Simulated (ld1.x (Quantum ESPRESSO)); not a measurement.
**Ne: generating and testing an ultrasoft potential**

Aim: build the potential from the settings below, then test how well it stands in for the atom: other configurations, scattering, ghost states and the plane-wave cutoff that it needs.

The numbers are computed with ld1.x (Quantum ESPRESSO) 7.5 (revPBE, scalar-relativistic, spin-unpolarised reference atom).

## (1) Settings

Typed settings, in words:

```json
{"element": "neon (Ne, Z = 10)", "type": "ultrasoft", "frozen core": "[He]", "valence charge": "8", "reference configuration": "2s2 2p6", "partial waves": "2s (bound): rcut 0.64, rcutus 0.84 bohr; 2s channel at -1.6 Ry: rcut 0.64, rcutus 0.84 bohr; 2p (bound): rcut 0.94, rcutus 1.22 bohr; 2p channel at -0.35 Ry: rcut 0.94, rcutus 1.22 bohr; 3d channel at 0.1 Ry: rcut 0.88, rcutus 1.12 bohr; 3d channel at 0.75 Ry: rcut 0.88, rcutus 1.12 bohr", "local potential": "all-electron potential smoothed inside 0.64 bohr (lloc = -2)", "core correction": "a·sin(br)/r model core inside 0.85 bohr", "augmentation charge": "PSQ, radius 0.74 bohr"}
```

The nodes and maxima of the atom's own shells, from an earlier all-electron run, set the scale for the radii.

All-electron outer shells of the reference configuration (revPBE, scalar-relativistic, ld1.x):

```json
{"shell": "1s", "level (eV)": "-831.11", "outermost node (bohr)": "–", "outermost maximum (bohr)": "0.10"}
{"shell": "2s", "level (eV)": "-36.44", "outermost node (bohr)": "0.22", "outermost maximum (bohr)": "0.68"}
{"shell": "2p", "level (eV)": "-13.26", "outermost node (bohr)": "–", "outermost maximum (bohr)": "0.62"}
```

## (2) Generating the potential

The input, Ne.in:

```
 &input
   title='Ne', zed=10., rel=1, dft='REVPBE', iswitch=3,
   config='[Ne] 3d-2',
   nld=3, rlderiv=1.35, eminld=-5.0, emaxld=5.0, deld=0.02
 /
 &inputp
   pseudotype=3, tm=.true., lloc=-2, rcloc=0.64,
   nlcc=.true., rcore=0.85,
   which_augfun='PSQ', rmatch_augfun=0.74,
   file_pseudopw='Ne.UPF', file_wfcaegen='ae.wfc', file_wfcncgen='nc.wfc', file_beta='beta', file_chi='chi', file_wfcusgen='us.wfc'
 /
6
2S  1  0   2.00   0.00  0.64  0.84  0.0
2S  1  0   0.00  -1.60  0.64  0.84  0.0
2P  2  1   6.00   0.00  0.94  1.22  0.0
2P  2  1   0.00  -0.35  0.94  1.22  0.0
3D  3  2  -2.00   0.10  0.88  1.12  0.0
3D  3  2  -2.00   0.75  0.88  1.12  0.0
 &test
   configts(1)='2s2 2p6'
 /
```

Launch:

```
ld1.x < Ne.in > Ne.out
```

What the program wrote to Ne.out (without the banner and most projector matrices):

```text
     Program LD1 v.7.5
     --------------------------- All-electron run ----------------------------

     Ne
     scalar relativistic calculation

     atomic number is 10.00
     dft =REVPBE   lsd =0 sic =0 latt =0  beta=0.20 tr2=1.0E-14
     Exchange-correlation= REVPBE
                           (   1   4   4   4   0   0   0)
     mesh =1113 r(mesh) =  99.22747 a.u. xmin = -7.00 dx = 0.01250
     1 Ry =  13.60569312 eV, c = 137.03599908

     n l     nl                  e(Ry)          e(Ha)          e(eV)
     1 0     1S 1( 2.00)       -61.0854       -30.5427      -831.1086
     2 0     2S 1( 2.00)        -2.6780        -1.3390       -36.4354
     2 1     2P 1( 6.00)        -0.9746        -0.4873       -13.2602

     final scf error:  2.3E-15 reached in  30 iterations

     Etot =    -258.166358 Ry,    -129.083179 Ha,   -3512.532248 eV

     Ekin =     258.100197 Ry,     129.050098 Ha,    3511.632070 eV
     Encl =    -623.170869 Ry,    -311.585435 Ha,   -8478.671612 eV
     Eh   =     131.834285 Ry,      65.917143 Ha,    1793.696826 eV
     Exc  =     -24.929971 Ry,     -12.464985 Ha,    -339.189532 eV

     normalization and overlap integrals

     s(1S/1S) =  1.000000  <r> =   0.1578  <r2> =    0.0336  r(max) =   0.1025
     s(2S/2S) =  1.000000  <r> =   0.8960  <r2> =    0.9804  r(max) =   0.6770
     s(2P/2P) =  1.000000  <r> =   0.9814  <r2> =    1.2983  r(max) =   0.6203

     ------------------------ End of All-electron run ------------------------

     --------------------- Generating US pseudopotential ---------------------

      Generating local potential from pseudized AE potential:
      Matching radius rcloc =   0.6400
      Enforcing V''(0)=0 (lloc=-2)

      Local pseudo, rcloc= 0.636 Estimated cut-off energy=    74.23 Ry

      Computing core charge for nlcc:

       r > 0.86 : true rho core
       r < 0.86 : rho core = a sin(br)/r    a=   0.00  b=   3.40

      Integrated core pseudo-charge :   0.00
      Wfc-us  2S rcutus= 0.837  Estimated cut-off energy=    66.20 Ry
      Wfc-us  2S rcutus= 0.837  Estimated cut-off energy=    68.76 Ry
      Wfc-us  2P rcutus= 1.218  Estimated cut-off energy=    53.20 Ry
      Wfc-us  2P rcutus= 1.218  Estimated cut-off energy=    57.13 Ry
      Wfc-us  3D rcutus= 1.130  Estimated cut-off energy=    79.23 Ry
      Wfc-us  3D rcutus= 1.130  Estimated cut-off energy=    79.78 Ry

     Q pseudized with Bessel functions
     Expected ecutrho=     624.3260 due to l1=  2   l2=  2

     ------------------- End of pseudopotential generation -------------------

     [... the all-electron block is printed once more ...]


     Computing logarithmic derivative in   1.35484
     Computing logarithmic derivative in   1.35484
     Computing the partial wave expansion
     R is outside the sphere for l=    0 j= 0.00
     R is outside the sphere for l=    0 j= 0.00
     R is outside the sphere for l=    1 j= 0.00
     R is outside the sphere for l=    1 j= 0.00
     R is outside the sphere for l=    2 j= 0.00
     R is outside the sphere for l=    2 j= 0.00

     ---------------------- Testing the pseudopotential ----------------------

     Ne
     scalar relativistic calculation

     atomic number is 10.00   valence charge is  8.00
     dft =REVPBE   lsd =0 sic =0 latt =0  beta=0.20 tr2=1.0E-14
     mesh =1113 r(mesh) =  99.22747 xmin = -7.00 dx = 0.01250

     n l     nl             e AE (Ry)        e PS (Ry)    De AE-PS (Ry)
     1 0     2S   1( 2.00)       -2.67795       -2.67799        0.00004
     2 1     2P   1( 6.00)       -0.97461       -0.97461        0.00000

     eps = 1.2E-15  iter =  4

     Etot =    -258.166358 Ry,    -129.083179 Ha,   -3512.532248 eV
     Etotps =   -69.919103 Ry,     -34.959552 Ha,    -951.297864 eV

     Ekin =      29.330089 Ry,      14.665045 Ha,     399.056197 eV
     Encl =    -165.440214 Ry,     -82.720107 Ha,   -2250.928776 eV
     Ehrt =      62.237508 Ry,      31.118754 Ha,     846.784440 eV
     Ecxc =     -11.988278 Ry,      -5.994139 Ha,    -163.108830 eV
     (Ecc =      -0.000247 Ry,      -0.000123 Ha,      -0.003355 eV)
     Epseu=      15.941790 Ry,       7.970895 Ha,     216.899105 eV

     ---------------------- End of pseudopotential test ----------------------
```

Run time: 1.5 s. Hardware: 1 thread, shared host. (Generation and the later configuration tests together.)

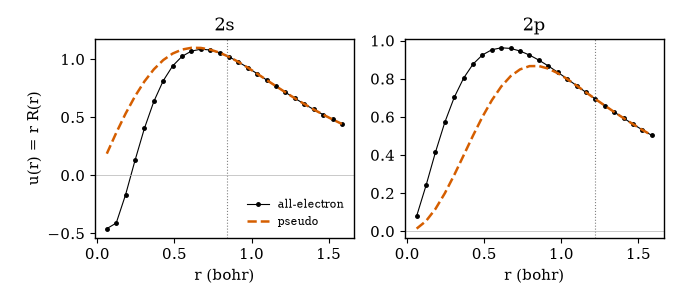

All-electron and pseudo partial waves (2s, 2p), with the matching radii dotted. The curves join 26 sampled radii.

## (3) Transferability test

The input, Ne.test.in:

```
 &input
   title='Ne', zed=10., rel=1, dft='REVPBE', iswitch=2,
   config='[Ne] 3d-2'
 /
 &test
   file_pseudo='Ne.UPF', nconf=7,
   configts(1)='2s2 2p6',
   configts(2)='2s2 2p5',
   configts(3)='2s2 2p4',
   configts(4)='2s2 2p3',
   configts(5)='2s2 2p2',
   configts(6)='2s2 2p5.5',
   configts(7)='2s1 2p6'
 /
```

Launch:

```
ld1.x < Ne.test.in > Ne.test.out
```

Ne.test.out, the pseudopotential blocks:

```text
     ---------------------- Testing the pseudopotential ----------------------

     Ne
     scalar relativistic calculation

     atomic number is 10.00   valence charge is  8.00
     dft =REVPBE   lsd =0 sic =0 latt =0  beta=0.20 tr2=1.0E-14
     mesh =1113 r(mesh) =  99.22747 xmin = -7.00 dx = 0.01250

     n l     nl             e AE (Ry)        e PS (Ry)    De AE-PS (Ry)
     1 0     2S   1( 2.00)       -2.67795       -2.67799        0.00004
     2 1     2P   1( 6.00)       -0.97461       -0.97461        0.00000

     eps = 1.2E-15  iter =  4

     Etot =    -258.166358 Ry,    -129.083179 Ha,   -3512.532247 eV
     Etotps =   -69.919103 Ry,     -34.959552 Ha,    -951.297864 eV

     Ekin =      29.330089 Ry,      14.665045 Ha,     399.056197 eV
     Encl =    -165.440214 Ry,     -82.720107 Ha,   -2250.928776 eV
     Ehrt =      62.237508 Ry,      31.118754 Ha,     846.784440 eV
     Ecxc =     -11.988278 Ry,      -5.994139 Ha,    -163.108830 eV
     (Ecc =      -0.000247 Ry,      -0.000123 Ha,      -0.003355 eV)
     Epseu=      15.941790 Ry,       7.970895 Ha,     216.899105 eV

     ---------------------- End of pseudopotential test ----------------------

     ---------------------- Testing the pseudopotential ----------------------

     Ne
     [...]
     n l     nl             e AE (Ry)        e PS (Ry)    De AE-PS (Ry)
     1 0     2S   1( 2.00)       -4.09379       -4.09394        0.00014
     2 1     2P   1( 5.00)       -2.36735       -2.36719       -0.00016

     eps = 8.5E-16  iter =  9

     Etot =    -256.519567 Ry,    -128.259784 Ha,   -3490.126511 eV
     Etotps =   -68.272234 Ry,     -34.136117 Ha,    -928.891063 eV
     dEtot_ae =       1.646791 Ry
     dEtot_ps =       1.646870 Ry,   Delta E=      -0.000078 Ry

     [...]
     ---------------------- End of pseudopotential test ----------------------

     ---------------------- Testing the pseudopotential ----------------------

     Ne
     [...]
     n l     nl             e AE (Ry)        e PS (Ry)    De AE-PS (Ry)
     1 0     2S   1( 2.00)       -5.74739       -5.74760        0.00021
     2 1     2P   1( 4.00)       -4.02485       -4.02432       -0.00053

     eps = 9.4E-15  iter =  8

     Etot =    -253.344079 Ry,    -126.672039 Ha,   -3446.921793 eV
     Etotps =   -65.096857 Ry,     -32.548428 Ha,    -885.687856 eV
     dEtot_ae =       4.822279 Ry
     dEtot_ps =       4.822247 Ry,   Delta E=       0.000033 Ry

     [...]
     ---------------------- End of pseudopotential test ----------------------

     ---------------------- Testing the pseudopotential ----------------------

     Ne
     [...]
     n l     nl             e AE (Ry)        e PS (Ry)    De AE-PS (Ry)
     1 0     2S   1( 2.00)       -7.60192       -7.60191       -0.00002
     2 1     2P   1( 3.00)       -5.91533       -5.91358       -0.00175

     eps = 9.3E-15  iter =  7

     Etot =    -248.392694 Ry,    -124.196347 Ha,   -3379.554774 eV
     Etotps =   -60.146218 Ry,     -30.073109 Ha,    -818.330985 eV
     dEtot_ae =       9.773664 Ry
     dEtot_ps =       9.772885 Ry,   Delta E=       0.000779 Ry

     [...]
     ---------------------- End of pseudopotential test ----------------------

     ---------------------- Testing the pseudopotential ----------------------

     Ne
     [...]
     n l     nl             e AE (Ry)        e PS (Ry)    De AE-PS (Ry)
     1 0     2S   1( 2.00)       -9.63446       -9.63278       -0.00168
     2 1     2P   1( 2.00)       -8.01828       -8.01207       -0.00621  !

     eps = 2.5E-15  iter =  7

     Etot =    -241.443086 Ry,    -120.721543 Ha,   -3285.000541 eV
     Etotps =   -53.199806 Ry,     -26.599903 Ha,    -723.820237 eV
     dEtot_ae =      16.723272 Ry
     dEtot_ps =      16.719297 Ry,   Delta E=       0.003975 Ry

     [...]
     ---------------------- End of pseudopotential test ----------------------

     ---------------------- Testing the pseudopotential ----------------------

     Ne
     [...]
     n l     nl             e AE (Ry)        e PS (Ry)    De AE-PS (Ry)
     1 0     2S   1( 2.00)       -3.35270       -3.35279        0.00009
     2 1     2P   1( 5.50)       -1.63491       -1.63485       -0.00006

     eps = 2.3E-16  iter =  7

     Etot =    -257.517219 Ry,    -128.758610 Ha,   -3503.700258 eV
     Etotps =   -69.269913 Ry,     -34.634957 Ha,    -942.465184 eV
     dEtot_ae =       0.649139 Ry
     dEtot_ps =       0.649190 Ry,   Delta E=      -0.000051 Ry

     [...]
     ---------------------- End of pseudopotential test ----------------------

     ---------------------- Testing the pseudopotential ----------------------

     Ne
     [...]
     n l     nl             e AE (Ry)        e PS (Ry)    De AE-PS (Ry)
     1 0     2S   1( 1.00)       -4.10886       -4.10936        0.00050
     2 1     2P   1( 6.00)       -2.37856       -2.37879        0.00023

     eps = 2.7E-16  iter =  9

     Etot =    -254.791162 Ry,    -127.395581 Ha,   -3466.610362 eV
     Etotps =   -66.543559 Ry,     -33.271779 Ha,    -905.371238 eV
     dEtot_ae =       3.375196 Ry
     dEtot_ps =       3.375545 Ry,   Delta E=      -0.000348 Ry

     [...]
     ---------------------- End of pseudopotential test ----------------------
```

Excitation and ionisation energies from 2s2 2p6, with the error of the potential.

```tsv
valence configuration	charge	ΔE all-electron (eV)	error AE − PS (meV)
2s2 2p5	+1	22.406	-1.1
2s2 2p4	+2	65.610	+0.4
2s2 2p3	+3	132.977	+11
2s2 2p2	+4	227.532	+54
2s2 2p5.5	+0.5	8.832	-0.7
2s1 2p6	+1	45.922	-4.7
```

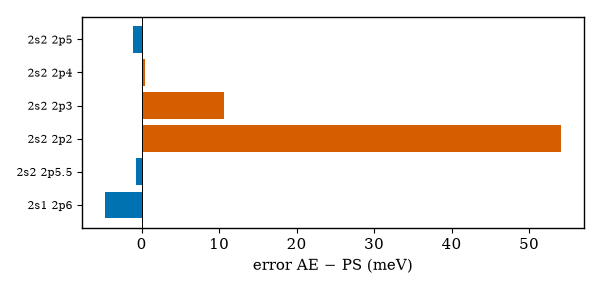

Error of the potential in each test configuration.

## (4) Logarithmic derivatives

Taken from the files of the generation run. The phase is arctan(r·u′/u) with u = r·R, unwrapped, with energies in Ry. A pole is an energy at which the radial function vanishes at the test radius. The pseudo phase is shifted by a multiple of π to meet the all-electron one at the reference energy. Levels narrower than the energy grid can be missing from the poles. Left out: d, where the overlap operator is not positive , so their phases aren't trusted. The last column is the largest difference on the grid between −1 and +1 Ry.

| channel | radius (bohr) | reference (Ry) | poles AE | poles PS | window around the reference with phases within 0.05 rad (Ry) | largest difference near zero (rad) |
| --- | --- | --- | --- | --- | --- | --- |
| s | 1.35 | -2.68 | -1.07 | -1.07 | the whole range | 0.000 |
| p | 1.35 | -0.97 | 0.55 | 0.55 | the whole range | 0.000 |

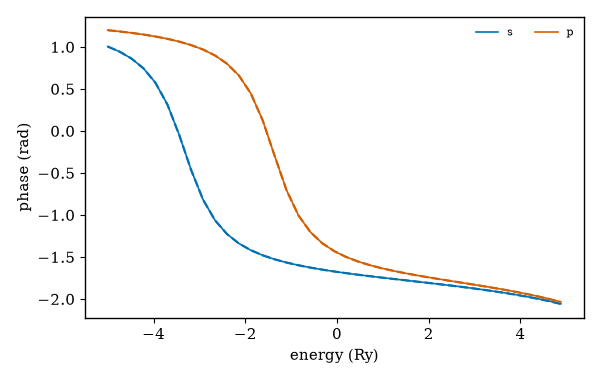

Phases by channel: all-electron solid, pseudo dashed.

## (5) Plane-wave convergence, by spherical Bessel functions

A separate test, outside the generator: the pseudo-atom's Hamiltonian at the reference potential is diagonalised in spherical Bessel functions j_l(qr) that vanish at 20 bohr, with q² up to the cutoff.

No cutoffs are read. The overlap operator is not positive in d (lowest eigenvalue -0.542), so the test is not defined there. The ghost test is not conclusive.

## (6) Results

```
                                                quantity                 value
                                                 cutoffs        not determined
                                            bound ghosts        not determined
                            largest test error (AE − PS)  +54 meV, for 2s2 2p2
largest phase difference near zero energy, channels read             0.000 rad
         lowest eigenvalue of the overlap (Bessel basis)            -0.542 (d)
               density cutoff estimated by the generator                624 Ry
```

In words: The overlap operator is not positive definite in d, so a plane-wave run would break down once the basis is large enough. By total energies transferability is fair: the largest error is 54 meV on 227.5 eV, for 2s2 2p2. That test lies far up in energy; among those under 40 eV, nearer to bonding, the largest error is 1.1 meV. No cutoffs are read. Ghosts could not be judged. Near zero energy the phases of the channels with partial waves that could be evaluated agree within 0.001 rad. All of this concerns the isolated atom, not yet a solid.
